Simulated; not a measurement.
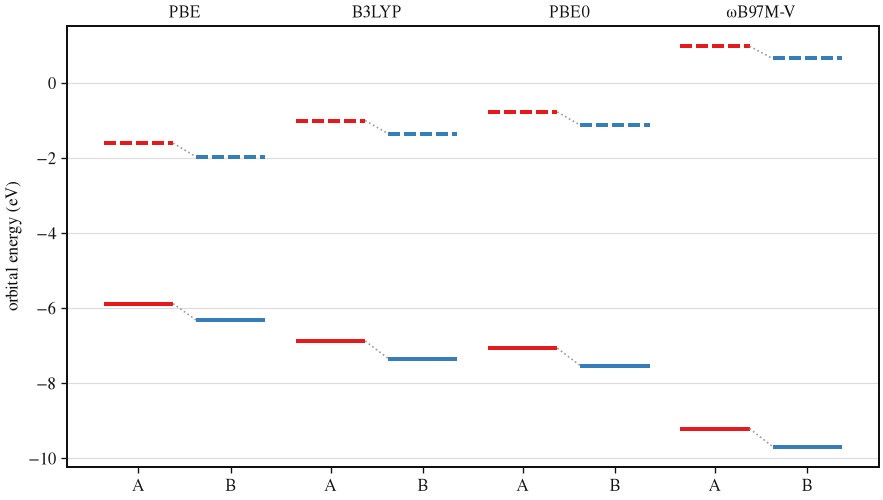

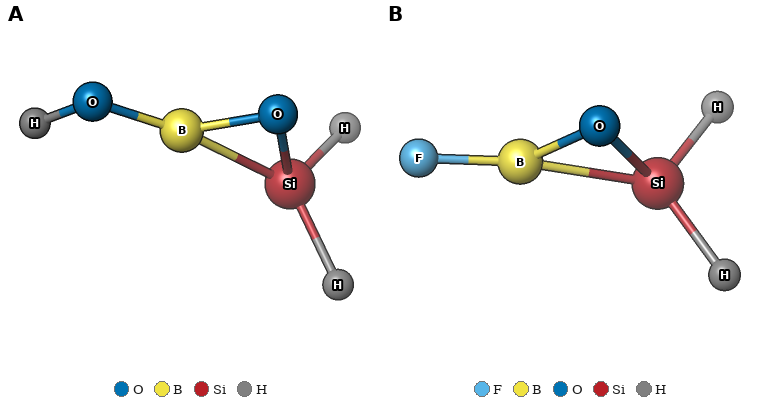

One change: A, BSiH₃O₂ (SMILES OB1O[SiH2]1), becomes B, BSiH₂OF (SMILES FB1O[SiH2]1). OH on B is replaced by F. HOMO (solid) and LUMO (dashed) computed in def2-TZVPP at PBE0-D4/def2-TZVP geometries, both minima by their frequencies, gas phase. Empty levels above zero depend strongly on the basis.

What does the change do to HOMO and LUMO?

Answer. PBE: the HOMO falls by 0.44 eV, the LUMO falls by 0.36 eV, and the separation goes from 4.28 to 4.35 eV. B3LYP: the HOMO falls by 0.46 eV, the LUMO falls by 0.35 eV, and the separation goes from 5.87 to 5.99 eV. PBE0: the HOMO falls by 0.47 eV, the LUMO falls by 0.35 eV, and the separation goes from 6.29 to 6.41 eV. ωB97M-V: the HOMO falls by 0.48 eV, the LUMO falls by 0.33 eV, and the separation goes from 10.18 to 10.34 eV.

Do the functionals agree on the effect?

Answer. They agree on the direction for both levels; the HOMO shift lies between −0.48 and −0.44 eV and the LUMO shift between −0.36 and −0.33 eV, while the separations themselves differ by up to 6.0 eV between functionals.
